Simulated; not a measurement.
**Si3N4 (P6_3/m): bands and screening cutoff converge together**

Can the band sum of G0W0 be converged at a fixed screening cutoff? A test on Si3N4 (P6_3/m).

Main program and level: unnamed code; G0W0 on PBE, plane waves, PAW; PAW set soft_1.

## 1. The structure

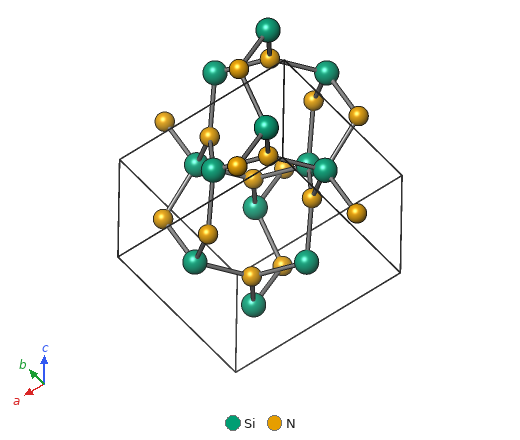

Start, viewed from a free direction; silicon teal, nitrogen orange. 1×1×2 cells are drawn.

As a file:

```xyz
14
Lattice="7.6044 0.0000 0.0000 -3.8022 6.5856 0.0000 0.0000 0.0000 2.9063" Properties=species:S:1:pos:R:3 pbc="T T T"
Si    5.1801    1.1496    0.7266
Si    1.5945    5.0609    2.1797
Si    4.0188    3.9113    0.7266
Si   -1.3779    5.4360    2.1797
Si    2.2077    1.5247    0.7266
Si   -0.2166    2.6743    2.1797
N    -1.0237    2.1748    0.7266
N     5.2091    0.2009    2.1797
N     2.4306    4.6116    0.7266
N     4.8259    4.4108    2.1797
N    -1.4069    6.3847    0.7266
N     1.3716    1.9740    2.1797
N     3.8022    2.1952    0.7266
N     0.0000    4.3904    2.1797
```

The cell and positions come from the Crystallography Open Database and are kept as given unless a step says otherwise.

## 2. 116 empty bands, screening to 50 eV

G0W0 replaces the xc potential by the self-energy, built once from these orbitals. Only a window of levels is corrected, while the sums run over the empty bands that the input names. This step takes PAW set soft_1 files.

Input file input.yaml:

```yaml
crystal:
  lattice:
    - [7.6044, 0.0, 0.0]
    - [-3.8022, 6.5856035805, 0.0]
    - [0.0, 0.0, 2.9063]
  atoms:
    - { symbol: Si, position: [0.768477, 0.174557, 0.25] }
    - { symbol: Si, position: [0.59392, 0.768477, 0.75] }
    - { symbol: Si, position: [0.825443, 0.59392, 0.25] }
    - { symbol: Si, position: [0.231523, 0.825443, 0.75] }
    - { symbol: Si, position: [0.40608, 0.231523, 0.25] }
    - { symbol: Si, position: [0.174557, 0.40608, 0.75] }
    - { symbol: "N", position: [0.0305, 0.33024, 0.25] }
    - { symbol: "N", position: [0.70026, 0.0305, 0.75] }
    - { symbol: "N", position: [0.66976, 0.70026, 0.25] }
    - { symbol: "N", position: [0.9695, 0.66976, 0.75] }
    - { symbol: "N", position: [0.29974, 0.9695, 0.25] }
    - { symbol: "N", position: [0.33024, 0.29974, 0.75] }
    - { symbol: "N", position: [0.6666666667, 0.3333333333, 0.25] }
    - { symbol: "N", position: [0.3333333333, 0.6666666667, 0.75] }
kpoints:
  mp_grid: { grid: [3, 3, 4] }
hamiltonian:
  xc: pbe
  pseudopotentials: { kind: paw, paw: { folder: soft_1 } }
scf:
  occupations: { method: fixed }
gw:
  n_empty_bands: 116
  ecut_chi: 50
  qp_bands: [v4, c4]
  qp_kpoints: band_edges
  screening: { model: contour_deformation }
```

Command:

```sh
$ dft run input.yaml --threads 3 --pin off --max-ram 92160MiB --backend cuda --events-out ev --progress --plain --runs-dir out --devices 1 --max-vram 13GiB
```

Numbers of over 12 decimals in the logs are rounded to 6 here.

Log:

```text
GPUs: using 1 of 1 available (devices: 1).
Engine: dft, x86_64-unknown-linux-gnu
Pseudopotentials: kind: paw
Pseudopotential: Si, paw, valence charge 4, recommended cutoff 420 eV (normal), soft_1/Si.paw
Pseudopotential: N, paw, valence charge 5, recommended cutoff 420 eV (normal), soft_1/N.paw
Functional definition: PBE
  parameter kappa = 0.804
  parameter beta = 0.066725
  exchange = pbe_x(kappa = kappa, mu = beta*pi^2/3)
  correlation = pbe_c(beta = beta)
device memory: the entry about to start is reckoned to put 2.4 GiB on a device that reports 30.8 GiB free (of which the cap on the GPU budget leaves the run 13.0 GiB)
GPU FFT provider: cuFFT
GPU libraries: cuBLAS 13.8.2, cuFFT 12.4.0, cuSOLVER 12.3.4
Crystal: 14 atoms, lattice volume = 145.546 Å³
Basis set: ecut = 420 eV, 2823 PW (Γ)
Bands: 46, of which v1, the nominal top of the filled ones, is band 32 counted from 1 (31 counted from 0)
Symmetry: 12 space group operations
Space group: P63/m (ITA 176), of the structure as read, at distance tolerance 5.3e-5 Å
k-points: 9 of 36
Non-local potential: Si, projectors of the file, l = 0: 2, l = 1: 2, l = 2: 1
Non-local potential: N, projectors of the file, l = 0: 2, l = 1: 2, l = 2: 1
PAW form: soft (Blöchl's): semilocal exchange-correlation on the pseudo side does not see the compensation charge
PAW one-centre angular grid: Si, 110 points (default); XC on 64 Gauss nodes
PAW one-centre angular grid: N, 110 points (default); XC on 64 Gauss nodes
Initial density: superposition of atomic densities (chi_scale 0.1, normalization cell, long waves kept (reshape's long-wave potential 0.02 eV rms))
Initial wavefunctions: pseudopotential atomic-orbital guess
GPU buffer pool allocated for 58320 grid points (all kernels)
GPU transforms: local potential and band sums: pruned to the plane-wave sphere, on 54×54×20
Functional: x = pbe(κ = 0.804, μ = 0.219515), c = pbe(β = 0.066725)
SCF iter   1: F=—  HF=-6913.295268 eV  |F-HF|=—  |Δ(HF+E_count)|=         —  Δρ=1.57e-1  dr2=3.74e1  ethr=3.10e-3  ⟨swp⟩=5.0  Hψ=1621  notcnv=0  defer=98
preconditioner: auto → Resta (q_TF=auto, 2.379 Å⁻¹)  ε∞=3.5  [insulator: Δε(μ)=6.053 eV  Ē_g=15.568 eV  n_scr=32 (ndim 8)  ℏωp=24.6 eV  f_vac=0.009  ε∞_Penn≈3.5]
SCF iter   2: F=—  HF=-6901.987923 eV  |F-HF|=—  |Δ(HF+E_count)|=    1.13e1  Δρ=4.97e-2  dr2=2.09e0  ethr=3.10e-3  ⟨swp⟩=3.6  Hψ=1110  notcnv=0  defer=94
SCF iter   3: F=—  HF=-6901.729278 eV  |F-HF|=—  |Δ(HF+E_count)|=   2.59e-1  Δρ=2.50e-2  dr2=5.07e-1  ethr=3.10e-3  ⟨swp⟩=1.0  Hψ=457  notcnv=0  defer=84
SCF iter   4: F=—  HF=-6901.713723 eV  |F-HF|=—  |Δ(HF+E_count)|=   1.56e-2  Δρ=2.19e-3  dr2=8.48e-3  ethr=7.92e-4  ⟨swp⟩=2.1  Hψ=396  notcnv=0  defer=104
SCF iter   5: F=—  HF=-6901.720958 eV  |F-HF|=—  |Δ(HF+E_count)|=   7.23e-3  Δρ=1.55e-3  dr2=3.52e-3  ethr=1.33e-5  ⟨swp⟩=2.9  Hψ=673  notcnv=0  defer=104
SCF iter   6: F=—  HF=-6901.720903 eV  |F-HF|=—  |Δ(HF+E_count)|=   5.45e-5  Δρ=3.91e-4  dr2=2.58e-4  ethr=5.50e-6  ⟨swp⟩=2.1  Hψ=625  notcnv=0  defer=104
SCF iter   7: F=—  HF=-6901.721065 eV  |F-HF|=—  |Δ(HF+E_count)|=   1.61e-4  Δρ=8.09e-5  dr2=1.59e-5  ethr=4.02e-7  ⟨swp⟩=2.0  Hψ=603  notcnv=0  defer=100
SCF iter   8: F=—  HF=-6901.721099 eV  |F-HF|=—  |Δ(HF+E_count)|=   3.46e-5  Δρ=2.05e-5  dr2=7.01e-7  ethr=2.48e-8  ⟨swp⟩=2.0  Hψ=669  notcnv=0  defer=90
SCF iter   9: F=-6901.721101 eV  HF=-6901.721101 eV  |F-HF|=2.17e-8  |Δ(HF+E_count)|=   1.59e-6  Δρ=2.76e-6  dr2=1.00e-8  ethr=1.56e-10  ⟨swp⟩=15.8  Hψ=2430  notcnv=0
SCF 1 converged in 9 iterations: F = -6901.721101 eV  dr2 = 1.00e-8
[...]
device memory: the entry about to start is reckoned to put 3.0 GiB on a device that reports 31.1 GiB free (of which the cap on the GPU budget leaves the run 13.0 GiB)
NSCF: frozen V_eff on 9 k-points
[...]
device memory: the entry about to start is reckoned to put 3.9 GiB on a device that reports 32.0 GiB free (of which the cap on the GPU budget leaves the run 13.0 GiB)
NSCF: frozen V_eff on 9 k-points
G₀W₀ screening: q 1/9
[... further progress lines ...]
device memory: the entry about to start is reckoned to put 0.6 GiB on a device that reports 39.3 GiB free (of which the cap on the GPU budget leaves the run 13.0 GiB)
NSCF: frozen V_eff on 1 k-points
device memory: the entry about to start is reckoned to put 0.6 GiB on a device that reports 38.2 GiB free (of which the cap on the GPU budget leaves the run 13.0 GiB)
NSCF: frozen V_eff on 1 k-points
SCF converged after 9 iterations
Free energy (F): -6901.721101 eV
Harris-Foulkes:  -6901.721101 eV  (|F-HF|=2.17e-8)
Internal energy: -6901.721101 eV  (E = F + TS)
E sigma→0 (E₀):  -6901.721101 eV
Fermi energy:    8.226900 eV
--- Per-component energies (eV) ---
  E_band       = 63.946927
  E_kinetic    = 1336.355470
  E_local      = -2030.166333  (includes V_loc(G=0)·N_el)
  E_nonlocal   = 405.664415
  E_hartree    = 719.157523
  E_xc         = -828.776731
  E_vxc        = -908.733567  (∫ρ·V_xc dr)
  E_paw        = -4099.010523  (= ΣΔE_a)
  E_vpaw       = -177.496320  (= ΣTr[D̂ρ^β])
  E_aug_tail   = 0.007446  (compensation charges beyond the density's cutoff)
  E_ewald      = -2404.952369
  E_smearing   = -0.000000  (= −TS)
  E_closure    = 0.000000  (closes the sum)
  Σ components = -6901.721101   (vs F -6901.721101, Δ=0.00e0)
--- Band table (eV; the first three rows and the last of 9) ---
  k-point 0: bands = [... 28 lower, 7.0100, 7.8383, 7.8965, 8.1033, 12.6213, 13.0378, 13.1921, 13.1921, ... 10 higher]
  k-point 1: bands = [... 28 lower, 6.7188, 6.9718, 6.9718, 8.2269, 13.9994, 13.9994, 14.8659, 15.0404, ... 10 higher]
  k-point 2: bands = [... 28 lower, 6.6665, 6.6665, 6.9516, 6.9516, 13.0170, 13.0170, 13.0170, 13.0170, ... 10 higher]
  k-point 8: bands = [... 28 lower, 6.8897, 6.8897, 7.1799, 7.1799, 13.3302, 13.3302, 14.1461, 14.1461, ... 10 higher]
--- G₀W₀: contour deformation, 5 samples at zero and on the imaginary axis and 1 off it, 36 q-points, 116 empty bands' worth ---
  eigenvalues of the whole cell's RPA ε∞ on this k-mesh (on a slab, of 1 + 4πα/V) = 4.0756, 4.0756, 4.3563; static W/v taken at q = 0 is 0.235576
  gw.qp_kpoints: band_edges: 8 of 9 stored k-points solved, in 1 pass; an edge of the gap read off the rows below is read off those points alone
    valence top: of the k-points left out ik 7 came nearest to being solved in a further pass, in band 32 (counted from 1, as in the quasiparticle table): it holds the edge there only if its correction is more favourable than any solved in that band by at least 0.789 eV; those differ by 0.276 eV
    conduction bottom: of the k-points left out ik 7 came nearest to being solved in a further pass, in band 35 (counted from 1, as in the quasiparticle table): it holds the edge there only if its correction is more favourable than any solved in that band by at least 1.070 eV; those differ by 0.436 eV
    ik  band        ε_KS         Σx   Σc(E_QP)       V_xc       Z   E_QP_lin       E_QP  E_QP is
     0    29      7.0100   -21.5623     3.8119   -17.4010  0.8034     6.6596     6.6606  root
     0    30      7.8383   -21.6516     3.9360   -17.4036  0.8000     7.5254     7.5262  root
     0    31      7.8965   -21.7688     3.8089   -17.6903  0.8019     7.6264     7.6269  root
     0    32      8.1033   -21.8963     3.9494   -17.6882  0.8011     7.8440     7.8445  root
     0    33     12.6213    -7.1588    -4.0749   -12.4840  0.8381    13.8824    13.8716  root
     0    34     13.0378    -8.5278    -3.9066   -13.4080  0.8374    14.0178    14.0114  root
     0    35     13.1921    -8.1400    -4.0815   -13.5837  0.8327    14.5678    14.5543  root
     0    36     13.1921    -8.1400    -4.0815   -13.5837  0.8327    14.5678    14.5543  root
     1    29      6.7188   -21.2080     3.9459   -16.7948  0.7977     6.2496     6.2516  root
     1    30      6.9718   -21.5024     3.8688   -17.2543  0.8015     6.5913     6.5925  root
     1    31      6.9718   -21.5024     3.8688   -17.2543  0.8015     6.5913     6.5925  root
     1    32      8.2269   -21.8897     3.8079   -17.8687  0.8036     8.0134     8.0138  root
     1    33     13.9994    -7.6423    -4.1575   -13.1229  0.8316    15.3357    15.3224  root
     1    34     13.9994    -7.6423    -4.1575   -13.1229  0.8316    15.3357    15.3224  root
[...]
8    32      7.1799   -21.2162     3.8684   -16.9342  0.7998     6.7648     6.7663  root
     8    33     13.3302    -7.9342    -4.0377   -13.2611  0.8343    14.6311    14.6194  root
     8    34     13.3302    -7.9342    -4.0377   -13.2611  0.8343    14.6311    14.6194  root
     8    35     14.1461    -6.9042    -4.0104   -12.1180  0.8352    15.3600    15.3494  root
     8    36     14.1461    -6.9042    -4.0104   -12.1180  0.8352    15.3600    15.3494  root
```

Run time: 11 s. Hardware: 1 × NVIDIA H100 80GB HBM3 (shared by 6 runs) with 3 threads of AMD EPYC 7R13 (Zen 3), shared host; peak memory 1.1 GiB.

Numbers from this step:

```
bands summed                                 : 148
RPA ε∞ on this mesh (eigenvalues)            : 4.076, 4.076, 4.356
plane waves in the screening matrix          : 129
q-points in the mesh                         : 36
G0W0 gap on the mesh                         : 5.858 eV
k of the valence top                         : 0, 0, 0.25
k of the conduction bottom                   : 0, 0, 0
starting gap on the mesh                     : 4.394 eV
Z at the valence top                         : 0.8036
Z at the conduction bottom                   : 0.8381
least direct G0W0 gap on the computed points : 6.027 eV
```

The gap on the mesh goes from 4.39 eV to 5.86 eV, a correction of +1.46 eV. Between the two edge states, bare exchange in place of the xc potential would open the gap by 9.35 eV, and correlation takes back 7.88 eV.

## 3. 607 empty bands, screening to 50 eV

Edit input.yaml of step 2 so:

```diff
@@ -28,3 +28,3 @@
 gw:
-  n_empty_bands: 116
+  n_empty_bands: 607
   ecut_chi: 50
```

Log:

```text
GPUs: using 1 of 1 available (devices: 1).
[...]
GPU FFT provider: cuFFT
GPU libraries: cuBLAS 13.8.2, cuFFT 12.4.0, cuSOLVER 12.3.4
Crystal: 14 atoms, lattice volume = 145.546 Å³
Basis set: ecut = 420 eV, 2823 PW (Γ)
Bands: 46, of which v1, the nominal top of the filled ones, is band 32 counted from 1 (31 counted from 0)
Symmetry: 12 space group operations
[...]
k-points: 9 of 36
[...]
0    36     13.1921    -8.1400    -4.4462   -13.5837  0.8305    14.1966    14.1896  root
[...]
8    33     13.3302    -7.9342    -4.4100   -13.2611  0.8321    14.2528    14.2471  root
     8    34     13.3302    -7.9342    -4.4100   -13.2611  0.8321    14.2528    14.2471  root
     8    35     14.1461    -6.9042    -4.3939   -12.1180  0.8328    14.9707    14.9659  root
     8    36     14.1461    -6.9042    -4.3939   -12.1180  0.8328    14.9707    14.9659  root
[key lines of the parts left out:]
SCF converged after 9 iterations
Free energy (F): -6901.721101 eV
Fermi energy:    8.226900 eV
```

Elapsed: 39 s, on 1 × NVIDIA H100 80GB HBM3 (shared by 6 runs) with 3 threads; peak memory 1.5 GiB; 62 s of CPU time.

This step gave:

```yaml
bands_summed: 639
rpa_eps_infinity_on_this_mesh_eigenvalues: 4.081, 4.081, 4.363
plane_waves_in_the_screening_matrix: 129
g0w0_gap_on_the_mesh: 5.794 eV
k_of_the_valence_top: 0, 0, 0.25
k_of_the_conduction_bottom: 0, 0, 0
starting_gap_on_the_mesh: 4.394 eV
least_direct_g0w0_gap_on_the_computed_points: 5.959 eV
```

Against the run with 3×3×4 mesh, 116 empty bands, screening to 50 eV, PAW set soft_1 files, the gap moves by −0.06 eV.

## 4. 330 empty bands, screening to 100 eV

Another rung: the empty bands reach about as high as the screening cutoff, so the two stay in balance.

Edit input.yaml of step 3 so:

```diff
@@ -28,4 +28,4 @@
 gw:
-  n_empty_bands: 607
-  ecut_chi: 50
+  n_empty_bands: 330
+  ecut_chi: 100
   qp_bands: [v4, c4]
```

Log:

```text
GPUs: using 1 of 1 available (devices: 1).
[...]
GPU FFT provider: cuFFT
GPU libraries: cuBLAS 13.8.2, cuFFT 12.4.0, cuSOLVER 12.3.4
Crystal: 14 atoms, lattice volume = 145.546 Å³
Basis set: ecut = 420 eV, 2823 PW (Γ)
Bands: 46, of which v1, the nominal top of the filled ones, is band 32 counted from 1 (31 counted from 0)
Symmetry: 12 space group operations
[...]
k-points: 9 of 36
[...]
0    36     13.1921    -8.1400    -4.4319   -13.5837  0.8272    14.2111    14.2039  root
[...]
8    33     13.3302    -7.9342    -4.3906   -13.2611  0.8291    14.2725    14.2666  root
     8    34     13.3302    -7.9342    -4.3906   -13.2611  0.8291    14.2725    14.2666  root
     8    35     14.1461    -6.9042    -4.3728   -12.1180  0.8305    14.9920    14.9870  root
     8    36     14.1461    -6.9042    -4.3728   -12.1180  0.8305    14.9920    14.9870  root
[key lines of the parts left out:]
SCF converged after 9 iterations
Free energy (F): -6901.721101 eV
Fermi energy:    8.226900 eV
```

Elapsed: 17 s, on 1 × NVIDIA H100 80GB HBM3 (shared by 6 runs) with 3 threads; peak memory 1.3 GiB; 23 s of CPU time.

The G0W0 gap on the mesh is 5.982 eV.

## 5. 1717 empty bands, screening to 100 eV

Edit input.yaml of step 4 so:

```diff
@@ -28,3 +28,3 @@
 gw:
-  n_empty_bands: 330
+  n_empty_bands: 1717
   ecut_chi: 100
```

Log:

```text
GPUs: using 1 of 1 available (devices: 1).
[...]
GPU FFT provider: cuFFT
GPU libraries: cuBLAS 13.8.2, cuFFT 12.4.0, cuSOLVER 12.3.4
Crystal: 14 atoms, lattice volume = 145.546 Å³
Basis set: ecut = 420 eV, 2823 PW (Γ)
Bands: 46, of which v1, the nominal top of the filled ones, is band 32 counted from 1 (31 counted from 0)
Symmetry: 12 space group operations
[...]
k-points: 9 of 36
[...]
0    36     13.1921    -8.1400    -4.5854   -13.5837  0.8267    14.0555    14.0504  root
[...]
8    33     13.3302    -7.9342    -4.5457   -13.2611  0.8286    14.1155    14.1114  root
     8    34     13.3302    -7.9342    -4.5457   -13.2611  0.8286    14.1155    14.1114  root
     8    35     14.1461    -6.9042    -4.5231   -12.1180  0.8300    14.8401    14.8367  root
     8    36     14.1461    -6.9042    -4.5231   -12.1180  0.8300    14.8401    14.8367  root
[key lines of the parts left out:]
SCF converged after 9 iterations
Free energy (F): -6901.721101 eV
Fermi energy:    8.226900 eV
```

Elapsed: 3 min, on 1 × NVIDIA H100 80GB HBM3 (shared by 6 runs) with 3 threads; peak memory 3.3 GiB; 5.7 min of CPU time.

The G0W0 gap on the mesh is 6.020 eV.

## 6. 116 empty bands, screening to 150 eV

Edit input.yaml of step 5 so:

```diff
@@ -28,4 +28,4 @@
 gw:
-  n_empty_bands: 1717
-  ecut_chi: 100
+  n_empty_bands: 116
+  ecut_chi: 150
   qp_bands: [v4, c4]
```

Log:

```text
GPUs: using 1 of 1 available (devices: 1).
[...]
GPU FFT provider: cuFFT
GPU libraries: cuBLAS 13.8.2, cuFFT 12.4.0, cuSOLVER 12.3.4
Crystal: 14 atoms, lattice volume = 145.546 Å³
Basis set: ecut = 420 eV, 2823 PW (Γ)
Bands: 46, of which v1, the nominal top of the filled ones, is band 32 counted from 1 (31 counted from 0)
Symmetry: 12 space group operations
[...]
k-points: 9 of 36
[...]
0    36     13.1921    -8.1400    -4.0334   -13.5837  0.8293    14.6167    14.6024  root
[...]
8    33     13.3302    -7.9342    -3.9934   -13.2611  0.8312    14.6761    14.6637  root
     8    34     13.3302    -7.9342    -3.9934   -13.2611  0.8312    14.6761    14.6637  root
     8    35     14.1461    -6.9042    -3.9820   -12.1180  0.8329    15.3889    15.3778  root
     8    36     14.1461    -6.9042    -3.9820   -12.1180  0.8329    15.3889    15.3778  root
[key lines of the parts left out:]
SCF converged after 9 iterations
Free energy (F): -6901.721101 eV
Fermi energy:    8.226900 eV
```

The job ended after 10 s (1 × NVIDIA H100 80GB HBM3 (shared by 6 runs) with 3 threads; peak memory 1.4 GiB).

The G0W0 gap on the mesh is 5.953 eV.

## 7. 607 empty bands, screening to 150 eV

Edit input.yaml of step 6 so:

```diff
@@ -28,3 +28,3 @@
 gw:
-  n_empty_bands: 116
+  n_empty_bands: 607
   ecut_chi: 150
```

Log:

```text
GPUs: using 1 of 1 available (devices: 1).
[...]
GPU FFT provider: cuFFT
GPU libraries: cuBLAS 13.8.2, cuFFT 12.4.0, cuSOLVER 12.3.4
Crystal: 14 atoms, lattice volume = 145.546 Å³
Basis set: ecut = 420 eV, 2823 PW (Γ)
Bands: 46, of which v1, the nominal top of the filled ones, is band 32 counted from 1 (31 counted from 0)
Symmetry: 12 space group operations
[...]
k-points: 9 of 36
[...]
0    36     13.1921    -8.1400    -4.5619   -13.5837  0.8261    14.0793    14.0739  root
[...]
8    33     13.3302    -7.9342    -4.5215   -13.2611  0.8280    14.1400    14.1356  root
     8    34     13.3302    -7.9342    -4.5215   -13.2611  0.8280    14.1400    14.1356  root
     8    35     14.1461    -6.9042    -4.5004   -12.1180  0.8296    14.8630    14.8594  root
     8    36     14.1461    -6.9042    -4.5004   -12.1180  0.8296    14.8630    14.8594  root
[key lines of the parts left out:]
SCF converged after 9 iterations
Free energy (F): -6901.721101 eV
Fermi energy:    8.226900 eV
```

The job ended after 31 s (1 × NVIDIA H100 80GB HBM3 (shared by 6 runs) with 3 threads; peak memory 1.8 GiB).

The G0W0 gap on the mesh is 6.129 eV.

[end of part 1 of 2]

[Paths, hosts, dates, memory and timing lines, banners, echoed tables and standing remarks are left out of the program output.]

[Logs are printed without paths, hosts, clocks, repeated set-up lines and the standing remarks that a program may print on its own settings, such as how far it seeks lower states.]

[Runs of the session that timed out or met a known fault of the program may be left out.]

[Cells called generated may have been cut or substituted from an entry of the Crystallography Open Database or the Materials Project.]

[Hosts, paths, dates, database ids (printed as entryN), source tags and the programs' standing remarks are cut or masked in the printed files.]
